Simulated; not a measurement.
# Transmission past a defect: (4,1) C nanotube, B in place of one C, part 3 of 4

What does the defect do to the conductance?

DFT PBE, plane waves, PAW; relaxation of a wire's period (the session's first sound run).

So far, channels at the energy nearest the Fermi level, one spin: step 3 (the perfect wire) 4.

## 4. Relaxation of the scattering region

This step: DFT PBE, plane waves, PAW; relaxation of a junction in a wire, ends held.

System of this step: (4,1) C nanotube, B in place of one C. The cell holds 112 atoms: 111 C and 1 B. Its edges and angles: a = 10.388 Å, b = 10.378 Å, c = 26.003 Å, α = 90.0°, β = 90.0°, γ = 90.0°. Regions: held atoms, 56 atoms (56 C); free atoms, 56 atoms (55 C and 1 B). Vacuum lies along a and b. The structure's axis is c.

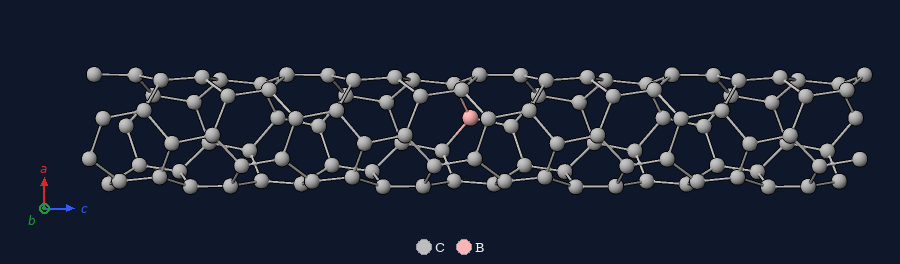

The cell of this step (carbon light grey, boron pink). Some periodic images of atoms are drawn too.

56 atoms at the defect are free to relax, while 56 stay where the perfect wire has them, so that the ends still repeat as a lead. The cutoff is set under the files' recommended one to save time.

input.yaml

```yaml
crystal:
  lattice:
    - [10.388, 0.0, 0.0]
    - [0.0, 10.378, 0.0]
    - [0.0, 0.0, 26.003329618]
  atoms:
    - { symbol: C, position: [0.40933954, 0.657144128, 0.99969026] }
    - { symbol: C, position: [0.681276657, 0.499981485, 0.000308108] }
    - { symbol: C, position: [0.326738777, 0.446494002, 0.017548294] }
    - { symbol: C, position: [0.540329085, 0.67690504, 0.018165744] }
    - { symbol: C, position: [0.336642385, 0.578721075, 0.036023806] }
    - { symbol: C, position: [0.513524561, 0.319014888, 0.035405977] }
    - { symbol: C, position: [0.386946275, 0.358100108, 0.053881921] }
    - { symbol: C, position: [0.679248835, 0.47292257, 0.053263245] }
    - { symbol: C, position: [0.566235136, 0.668904861, 0.071119234] }
    - { symbol: C, position: [0.6130245, 0.358102658, 0.071739259] }
    - { symbol: C, position: [0.350197, 0.602221698, 0.08897537] }
    - { symbol: C, position: [0.663323254, 0.578729179, 0.089595381] }
    - { symbol: C, position: [0.36707619, 0.376555455, 0.106832154] }
    - { symbol: C, position: [0.459634331, 0.676901674, 0.107451246] }
    - { symbol: C, position: [0.318688599, 0.499980677, 0.125308108] }
    - { symbol: C, position: [0.590625716, 0.342818034, 0.12469026] }
    - { symbol: C, position: [0.459636172, 0.323057122, 0.143165744] }
    - { symbol: C, position: [0.67322648, 0.553468159, 0.142548294] }
    - { symbol: C, position: [0.486440695, 0.680947274, 0.160405977] }
    - { symbol: C, position: [0.663322871, 0.421241087, 0.161023806] }
    - { symbol: C, position: [0.320716421, 0.527039592, 0.178263245] }
    - { symbol: C, position: [0.613018981, 0.641862054, 0.178881921] }
    - { symbol: C, position: [0.386940756, 0.641859504, 0.196739259] }
    - { symbol: C, position: [0.433730121, 0.331057301, 0.196119234] }
    - { symbol: C, position: [0.336642002, 0.421232983, 0.214595381] }
    - { symbol: C, position: [0.649768256, 0.397740464, 0.21397537] }
    - { symbol: C, position: [0.540330926, 0.323060488, 0.232451246] }
    - { symbol: C, position: [0.632889066, 0.623406707, 0.231832154] }
    - { symbol: C, position: [0.40933954, 0.657144128, 0.24969026] }
    - { symbol: C, position: [0.681276657, 0.499981485, 0.250308108] }
[... 76 atom lines left out ...]
    - { symbol: C, position: [0.386940756, 0.641859504, 0.946739259] }
    - { symbol: C, position: [0.433730121, 0.331057301, 0.946119234] }
    - { symbol: C, position: [0.336642002, 0.421232983, 0.964595381] }
    - { symbol: C, position: [0.649768256, 0.397740464, 0.96397537] }
    - { symbol: C, position: [0.540330926, 0.323060488, 0.982451246] }
    - { symbol: C, position: [0.632889066, 0.623406707, 0.981832154] }
magnetization:
  spin_polarized: true
kpoints:
  mp_grid: { grid: [1, 1, 1] }
scf:
  occupations: { method: fermi_dirac, width: 0.1 }
hamiltonian:
  xc: pbe
relax:
  constraints:
    - { sites: [0, 1, 2, 3, 4, 5, 6, 7, 8, 9, 10, 11, 12, 13, 14, 15, 16, 17, 18, 19, 20, 21, 22, 23, 24, 25, 26, 27, 84, 85, 86, 87, 88, 89, 90, 91, 92, 93, 94, 95, 96, 97, 98, 99, 100, 101, 102, 103, 104, 105, 106, 107, 108, 109, 110, 111] }
  f_tol: 0.06
  max_steps: 35
basis:
  ecutwfc: "350 eV"
```

Run with:

```bash
dft run input.yaml --threads 4 --pin off --max-ram 16384MiB --backend cpu --events-out ev --progress --plain --runs-dir out
```

Numbers of over 12 decimals in the logs are rounded to 6 here.

Log:

```text
[...]
Crystal: 112 atoms, lattice volume = 2803.332 Å³
Basis set: ecut = 350 eV, 41663 PW (Γ), exchange–correlation on 128×128×320 points (8 copies of the dense FFT grid, shifted against one another)
Bands: 336, of which v1, the nominal top of the filled ones, is band 224 counted from 1 (223 counted from 0)
Symmetry: 1 space group operations
[...]
k-points: 1
[...]
Starting moments: Σ|m| = 0.3 μB on 1 of 112 sites
[...]
SCF iter   1: F=—  HF=-27997.944746 eV  |F-HF|=—  |Δ(HF+E_count)|=         —  Δρ=3.72e-2 (↑3.70e-2 ↓3.72e-2)  dr2=1.55e2  dr2_m=1.12e-2  M=0.030 μB ∫|m|=0.083 μB  β_m=0.30  ethr=3.10e-3  ⟨swp⟩=8.0  Hψ=3750  notcnv=0  defer=126
[...]
spin=Collinear: Resta preconditioning applied to the charge; magnetization (m = ρ↑ − ρ↓) channel mixes plain (no charge-response kernel on spin).
SCF iter   2: F=—  HF=-27963.215211 eV  |F-HF|=—  |Δ(HF+E_count)|=    3.47e1  Δρ=2.42e-2 (↑2.41e-2 ↓2.42e-2)  dr2=8.04e1  dr2_m=5.85e-3  M=0.042 μB ∫|m|=0.081 μB  β_m=0.30  ethr=3.10e-3  ⟨swp⟩=3.0  Hψ=1288  notcnv=0  defer=172
[...]
SCF iter   8: F=—  HF=-27940.900775 eV  |F-HF|=—  |Δ(HF+E_count)|=   1.55e-1  Δρ=8.06e-4 (↑8.05e-4 ↓8.06e-4)  dr2=4.32e-2  dr2_m=1.97e-4  M=0.009 μB ∫|m|=0.024 μB  β_m=0.30  ethr=3.65e-4  ⟨swp⟩=3.0  Hψ=548  notcnv=0  defer=162
[...]
spin-set hold released at iteration 8 (site moments contracting): the magnetisation degrees of freedom join the quasi-Newton model from the next iteration; the mixer history was flushed
SCF iter   9: F=—  HF=-27940.909906 eV  |F-HF|=—  |Δ(HF+E_count)|=   9.13e-3  Δρ=5.86e-4 (↑5.84e-4 ↓5.86e-4)  dr2=1.16e-1  dr2_m=1.16e-4  M=0.007 μB ∫|m|=0.020 μB  β_m=0.30  ethr=9.66e-6  ⟨swp⟩=2.0  Hψ=942  notcnv=0  defer=162
[...]
SCF iter  18: F=-27940.916227 eV  HF=-27940.916226 eV  |F-HF|=9.56e-7  |Δ(HF+E_count)|=   3.52e-6  Δρ=6.56e-6 (↑6.14e-6 ↓6.56e-6)  dr2=2.63e-6  dr2_m=3.12e-7  M=0.001 μB ∫|m|=0.003 μB  ethr=3.59e-9  ⟨swp⟩=2.0  Hψ=1128  notcnv=0
WARN: the starting moments were not kept: the SCF closed with an absolute magnetisation of 3.2e-3 μB, where they sum to 0.3 μB in size (1 site). That is at most 0.1 of that sum. Measured as dr2_m measures the in/out step, that magnetisation stands 2.3e-7 eV from none, at or under the dr2_threshold of 9.0e-5 eV: it is no larger than a step whose dr2_m would equal this threshold. The system may hold no moment; this SCF [...]
SCF 1 converged in 18 iterations: F = -27940.916227 eV  dr2 = 2.63e-6
[...]
relax step   1: F+E_penalty+E_count = -27940.91622703 eV  Δ(F+E_penalty+E_count) = +0.000e0 eV  max|allowed force component| = 4.489e0 eV/Å  Δτ_max = 0.0000 Å  (18 SCF iters, dr2 threshold 9.00e-5 eV, accepted)
[...]
Starting moments: Σ|m| = 0.3 μB on 1 of 112 sites; this step starts from the density that it was given
[...]
SCF iter   1: F=—  HF=-27941.534077 eV  |F-HF|=—  |Δ(HF+E_count)|=         —  Δρ=2.45e-3 (↑2.41e-3 ↓2.45e-3)  dr2=6.73e-1  dr2_m=1.30e-4  M=0.002 μB ∫|m|=0.013 μB  β_m=0.30  ethr=1.54e-4  ⟨swp⟩=1.0  Hψ=2280  notcnv=0  defer=162
[...]
spin=Collinear: LDOS preconditioning applied to the charge; magnetization (m = ρ↑ − ρ↓) channel mixes plain (no charge-response kernel on spin).
SCF iter   2: F=—  HF=-27941.414835 eV  |F-HF|=—  |Δ(HF+E_count)|=   1.19e-1  Δρ=1.50e-3 (↑1.48e-3 ↓1.50e-3)  dr2=2.47e-1  dr2_m=7.52e-5  M=0.001 μB ∫|m|=0.011 μB  β_m=0.49  ethr=1.50e-4  ⟨swp⟩=2.0  Hψ=644  notcnv=0  defer=162
[...]
SCF iter   9: F=-27941.365399 eV  HF=-27941.365407 eV  |F-HF|=8.40e-6  |Δ(HF+E_count)|=   5.20e-5  Δρ=1.37e-5 (↑1.37e-5 ↓1.32e-5)  dr2=2.44e-5  dr2_m=2.54e-7  M=0.000 μB ∫|m|=0.002 μB  ethr=1.69e-8  ⟨swp⟩=3.0  Hψ=1552  notcnv=0
the starting moments were not kept: the SCF closed with an absolute magnetisation of 1.9e-3 μB, where they sum to 0.3 μB in size (1 site). That is at most 0.1 of that sum. Measured as dr2_m measures the in/out step, that magnetisation stands 1.3e-7 eV from none, at or under the dr2_threshold of 1.0e-4 eV: it is no larger than a step whose dr2_m would equal this threshold.
SCF 2 converged in 9 iterations: F = -27941.365399 eV  dr2 = 2.44e-5
[...]
relax step   2: F+E_penalty+E_count = -27941.36539863 eV  Δ(F+E_penalty+E_count) = -4.492e-1 eV  max|allowed force component| = 1.682e0 eV/Å  Δτ_max = 0.0939 Å  (9 SCF iters, dr2 threshold 1.00e-4 eV, accepted)
[...]
SCF iter   6: F=-27940.807457 eV  HF=-27940.807454 eV  |F-HF|=3.21e-6  |Δ(HF+E_count)|=   7.78e-5  Δρ=1.03e-5 (↑1.03e-5 ↓9.85e-6)  dr2=9.99e-6  dr2_m=3.47e-8  M=0.000 μB ∫|m|=0.001 μB  ethr=2.24e-8  ⟨swp⟩=2.0  Hψ=2046  notcnv=0
[...]
SCF 3 converged in 6 iterations: F = -27940.807457 eV  dr2 = 9.99e-6
[...]
relax step   3: F+E_penalty+E_count = -27940.80745715 eV  Δ(F+E_penalty+E_count) = +5.579e-1 eV  max|allowed force component| = 2.784e0 eV/Å  Δτ_max = 0.1475 Å  (6 SCF iters, dr2 threshold 1.00e-4 eV, rejected (line search))
[...]
relax step   4: F+E_penalty+E_count = -27941.46810962 eV  Δ(F+E_penalty+E_count) = -1.027e-1 eV  max|allowed force component| = 1.790e-1 eV/Å  Δτ_max = 0.0703 Å  (18 SCF iters, accepted)
SCF iter   1: F=—  HF=-27941.471054 eV  |F-HF|=—  |Δ(HF+E_count)|=         —  Δρ=2.87e-4 (↑2.87e-4 ↓2.87e-4)  dr2=7.96e-3  dr2_m=6.02e-7  M=-0.000 μB ∫|m|=0.001 μB  β_m=0.30  ethr=2.21e-5  ⟨swp⟩=4.0  Hψ=1328  notcnv=0  defer=162
[...]
SCF iter  11: F=-27941.470551 eV  HF=-27941.470551 eV  |F-HF|=1.13e-8  |Δ(HF+E_count)|=   4.43e-9  Δρ=4.69e-7 (↑4.69e-7 ↓4.66e-7)  dr2=2.83e-8  dr2_m=1.84e-10  M=-0.000 μB ∫|m|=0.000 μB  ethr=2.24e-11  ⟨swp⟩=3.0  Hψ=1547  notcnv=0
[...]
SCF 5 converged in 11 iterations: F = -27941.470551 eV  dr2 = 2.83e-8
[...]
relax step   5: F+E_penalty+E_count = -27941.47055051 eV  Δ(F+E_penalty+E_count) = -2.441e-3 eV  max|allowed force component| = 3.256e-2 eV/Å  Δτ_max = 0.0083 Å  (11 SCF iters, accepted)
SCF converged after 11 iterations
Magnetization: -0.0000 μB (223.5000 up, 223.5000 down)
Absolute magnetization: 0.0001 μB (∫|ρ↑−ρ↓|, with the PAW one-centre terms)
[...]
Per-site moments (μB) at R_I (Å): [(-3.581611627816963e-8, 0.579729), (-4.8176777335176774e-8, 0.579773), (2.571676211780129e-8, 0.579751), (-9.053409898413434e-8, 0.579757), (3.707007595997673e-8, 0.579736), (7.712648798380312e-8, 0.579769), (-1.4124799156444766e-7, 0.579719), (1.2409456609443194e-8, 0.579773), (5.0362637328754225e-8, 0.579757), (6.323512221081795e-8, 0.579729), (-2.2778457366421964e-7, 0.579736), ( [...]
Free energy (F): -27941.470551 eV
[...]
Internal energy: -27940.925070 eV  (E = F + TS)
E sigma→0 (E₀):  -27941.197810 eV
Entropy (-TS):   -0.545481 eV (-4.870 meV/atom)
Fermi energy:    -0.877151 eV
[...]
--- Forces (eV/Å), atoms counted from 1 ---
  atom   1  C      0.03779153     0.00038642     0.12207691
  atom   2  C      0.01872426     0.01925417    -0.00939945
  atom   3  C     -0.04012717     0.06345509    -0.00808272
  atom   4  C     -0.06924528     0.01497911    -0.04415192
  atom   5  C     -0.00157479    -0.04587195    -0.15564855
  atom   6  C     -0.02609535    -0.00211784     0.07464796
  atom   7  C      0.04668320    -0.04331663    -0.00081095
  atom   8  C     -0.01881606    -0.08043302     0.01227545
  atom   9  C     -0.00177503     0.00892058     0.07657108
  atom  10  C      0.03220442     0.06254411    -0.12522472
  atom  11  C      0.09384021     0.05640462     0.12115540
  atom  12  C      0.01710419     0.05372599     0.05550632
  atom  13  C     -0.03311059    -0.01302563     0.01588019
  atom  14  C     -0.07256277    -0.07031310    -0.24088582
  atom  15  C     -0.03455635    -0.01680560     0.01129791
  atom  16  C     -0.10539800     0.01228967     0.12001555
  atom  17  C      0.10373324     0.01301545    -0.16669698
  atom  18  C      0.06051284     0.00756009    -0.05017616
  atom  19  C      0.09518726    -0.09704656     0.26937850
  atom  20  C      0.01354856    -0.02359310     0.00568265
  atom  21  C     -0.02699564     0.05363791    -0.07542570
  atom  22  C     -0.12476499     0.04482865    -0.12035616
  atom  23  C     -0.06530385    -0.00770039    -0.10415998
  atom  24  C     -0.00207469     0.08318218     0.17004741
  atom  25  C     -0.00600037    -0.01407649    -0.22397423
  atom  26  C      0.01947065    -0.06656650    -0.17213246
  atom  27  C      0.11296184     0.11016581    -0.45014612
  atom  28  C     -0.02067968    -0.04103146     0.11262120
  atom  29  C      0.01167216     0.00480734     0.01332010
  atom  30  C      0.00886843    -0.00728226     0.00895263
  atom  31  C     -0.00049750    -0.01315025    -0.00867855
  atom  32  C     -0.01759190     0.00000548    -0.01627106
  atom  33  C      0.00370004     0.01559217     0.00680830
  atom  34  C     -0.00835990     0.00355469    -0.00421047
  atom  35  C      0.00693132    -0.01093926    -0.01024416
  atom  36  C      0.01158101     0.00052082    -0.01768626
  atom  37  C     -0.00606048    -0.00093389     0.00436190
  atom  38  C     -0.00861408    -0.00885321     0.00172319
  atom  39  C      0.00348151     0.01567013     0.00224480
  atom  40  C      0.00290022     0.00293011     0.00248516
[...]
atom 101  C      0.00556814    -0.03597193     0.03448095
  atom 102  C      0.01584371    -0.07614157     0.00548541
  atom 103  C     -0.01480531     0.01722301     0.05098315
  atom 104  C      0.03085758     0.06963008    -0.04853092
  atom 105  C      0.01010055     0.06200229     0.04326652
  atom 106  C     -0.00451663     0.04957913     0.05571497
  atom 107  C     -0.02443813    -0.04876799    -0.12389969
  atom 108  C     -0.05904618    -0.01030502    -0.04569276
  atom 109  C      0.01106564    -0.03732404    -0.02224644
  atom 110  C     -0.04615937    -0.03109382     0.06727075
  atom 111  C      0.08099703     0.02934288    -0.04766377
  atom 112  C      0.03787207     0.00269018    -0.02281366
  max |Σ_I F_I| component: 2.46e-4 eV/Å
--- Relaxed structure (5 steps of the walk, 4 accepted, 0 SCFs on fresh bases) ---
  F+E_penalty+E_count = -27941.47055051 eV   max|allowed force component| = 3.256e-2 eV/Å
  atoms:
    - { symbol: C, position: [0.40933954, 0.657144128, 0.99969026] }
    - { symbol: C, position: [0.681276657, 0.499981485, 0.000308108] }
    - { symbol: C, position: [0.326738777, 0.446494002, 0.017548294] }
    - { symbol: C, position: [0.540329085, 0.67690504, 0.018165744] }
    - { symbol: C, position: [0.336642385, 0.578721075, 0.036024] }
    - { symbol: C, position: [0.513524561, 0.319014888, 0.035405977] }
    - { symbol: C, position: [0.386946275, 0.358100108, 0.053881921] }
    - { symbol: C, position: [0.679249, 0.47292257, 0.053263245] }
    - { symbol: C, position: [0.566235136, 0.668904861, 0.071119234] }
    - { symbol: C, position: [0.6130245, 0.358102658, 0.071739259] }
    - { symbol: C, position: [0.350197, 0.602221698, 0.08897537] }
    - { symbol: C, position: [0.663323254, 0.578729179, 0.089595] }
    - { symbol: C, position: [0.36707619, 0.376555455, 0.106832] }
    - { symbol: C, position: [0.459634331, 0.676901674, 0.107451] }
    - { symbol: C, position: [0.318688599, 0.499981, 0.125308108] }
    - { symbol: C, position: [0.590625716, 0.342818034, 0.124690] }
    - { symbol: C, position: [0.459636172, 0.323057122, 0.143165744] }
    - { symbol: C, position: [0.67322648, 0.553468159, 0.142548] }
    - { symbol: C, position: [0.486441, 0.680947274, 0.160405977] }
    - { symbol: C, position: [0.663322871, 0.421241, 0.161023806] }
    - { symbol: C, position: [0.320716421, 0.527039592, 0.178263] }
    - { symbol: C, position: [0.613018981, 0.641862054, 0.178881921] }
    - { symbol: C, position: [0.386940756, 0.641859504, 0.196739259] }
    - { symbol: C, position: [0.433730121, 0.331057301, 0.196119] }
    - { symbol: C, position: [0.336642, 0.421232983, 0.214595381] }
    - { symbol: C, position: [0.649768256, 0.397740, 0.21397537] }
    - { symbol: C, position: [0.540330926, 0.323060488, 0.232451] }
    - { symbol: C, position: [0.632889066, 0.623406707, 0.231832154] }
    - { symbol: C, position: [0.409162, 0.656915, 0.249775] }
    - { symbol: C, position: [0.682047, 0.500173, 0.250164] }
    - { symbol: C, position: [0.326459, 0.446770, 0.267364] }
    - { symbol: C, position: [0.539936, 0.675979, 0.268049] }
    - { symbol: C, position: [0.335619, 0.578875, 0.286109] }
    - { symbol: C, position: [0.513840, 0.319398, 0.285191] }
    - { symbol: C, position: [0.387899, 0.358718, 0.303071] }
    - { symbol: C, position: [0.680859, 0.472295, 0.302808] }
    - { symbol: C, position: [0.565583, 0.666763, 0.321226] }
    - { symbol: C, position: [0.614860, 0.356469, 0.321151] }
    - { symbol: C, position: [0.349457, 0.601612, 0.339116] }
    - { symbol: C, position: [0.661815, 0.577069, 0.339241] }
[...]
- { symbol: B, position: [0.545312, 0.309303, 0.481992] }
[...]
- { symbol: C, position: [0.459636172, 0.323057122, 0.893166] }
    - { symbol: C, position: [0.67322648, 0.553468159, 0.892548294] }
    - { symbol: C, position: [0.486441, 0.680947274, 0.910406] }
    - { symbol: C, position: [0.663322871, 0.421241, 0.911024] }
    - { symbol: C, position: [0.320716421, 0.527039592, 0.928263] }
    - { symbol: C, position: [0.613018981, 0.641862054, 0.928882] }
    - { symbol: C, position: [0.386940756, 0.641859504, 0.946739] }
    - { symbol: C, position: [0.433730121, 0.331057301, 0.946119] }
    - { symbol: C, position: [0.336642, 0.421232983, 0.964595] }
    - { symbol: C, position: [0.649768256, 0.397740, 0.96397537] }
    - { symbol: C, position: [0.540330926, 0.323060488, 0.982451246] }
    - { symbol: C, position: [0.632889066, 0.623406707, 0.981832] }
```

Elapsed: 3.4 min, on 4 threads of Arm Neoverse V1, shared host; peak memory 3.7 GiB.

Relaxation path:

```tsv
step	energy less that of the first step (eV)	largest force component (eV/Å)
1	0.0000	4.4889
2	-0.4492	1.6824
3	0.1088	2.7842
4	-0.5519	0.1790
5	-0.5543	0.0326
```

Relaxation step 3 was tried and not accepted.

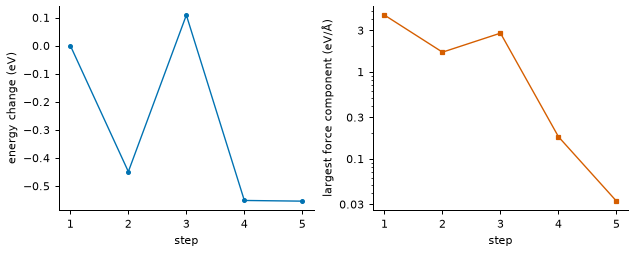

Energy and largest force along the relaxation.

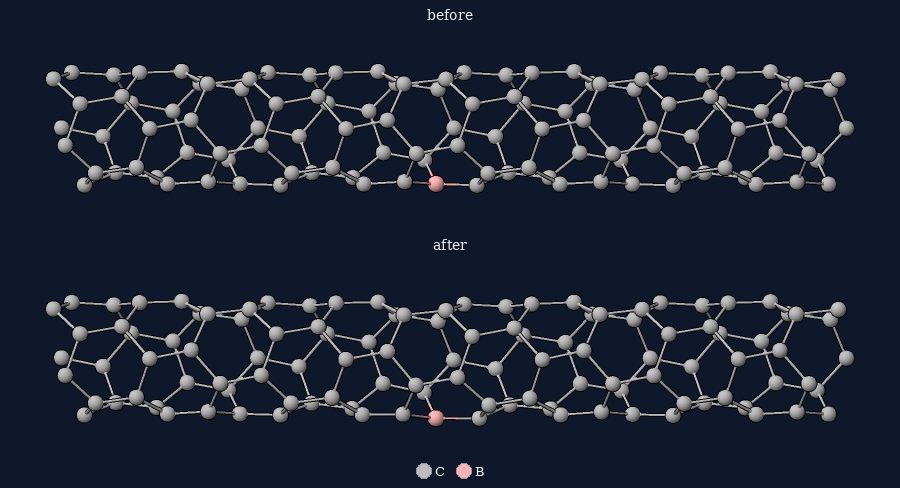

Before and after, at one scale.

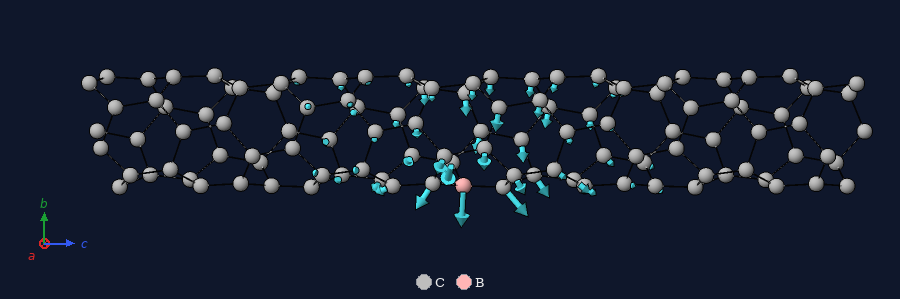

Displacements in the relaxation, exaggerated; the longest in the cell stands for 0.15 Å. Some periodic images of atoms are drawn too.

The atoms that moved most (Å):

```tsv
atom	dx	dy	dz	length
B55	0.052	-0.143	-0.012	0.152
C54	0.120	-0.079	-0.031	0.147
C62	0.005	-0.100	0.083	0.130
C52	-0.014	-0.085	-0.054	0.102
C66	0.004	-0.071	0.048	0.086
C59	0.044	-0.069	-0.006	0.082
C53	0.050	-0.057	-0.026	0.080
C61	0.020	-0.076	-0.013	0.080
```

This step gave:

```yaml
energy_at_zero_smearing: -27941.1978 eV
```

The largest force component on a free atom ends at 0.033 eV/Å, under the limit of 0.06. B ends nearest to C at 1.51 Å, C at 1.54 Å and C at 1.55 Å.

(Part 3 of 4 ends here.)

[Logs are printed without paths, hosts, clocks, repeated set-up lines and the standing remarks that a program may print on its own settings, such as how far it seeks lower states.]

[Hosts, paths, dates, database ids (printed as entryN), source tags and the programs' standing remarks are cut or masked in the printed files.]
